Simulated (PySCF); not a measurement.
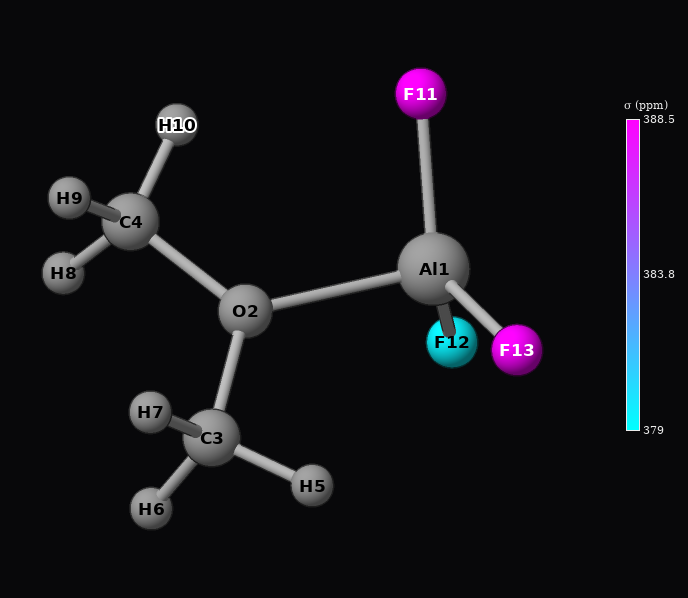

Atoms are coloured by their isotropic NMR shieldings (F only, the others grey). Computed geometry: PBE0-D3(BJ)/def2-SVP optimisation. No frequency run is at hand to confirm it as a minimum. Method: GIAO PBE0/pcSseg-1 (pcSseg-2 on Al) NMR shielding, non-relativistic, gas phase (PySCF 2.14.0).

List the isotropic NMR shieldings of the F atoms.

| atom | σ (ppm) |
| --- | --- |
| F11 | 388.4 |
| F12 | 379.5 |
| F13 | 388.3 |

Run time: the PBE0/pcSseg-1 Al:pcSseg-2 NMR shielding run behind this (13 atoms in its input) needed 49 s of wall time on one thread of Intel Xeon at 2.7 GHz, with a peak memory of 1 GiB. The host was shared with other jobs.
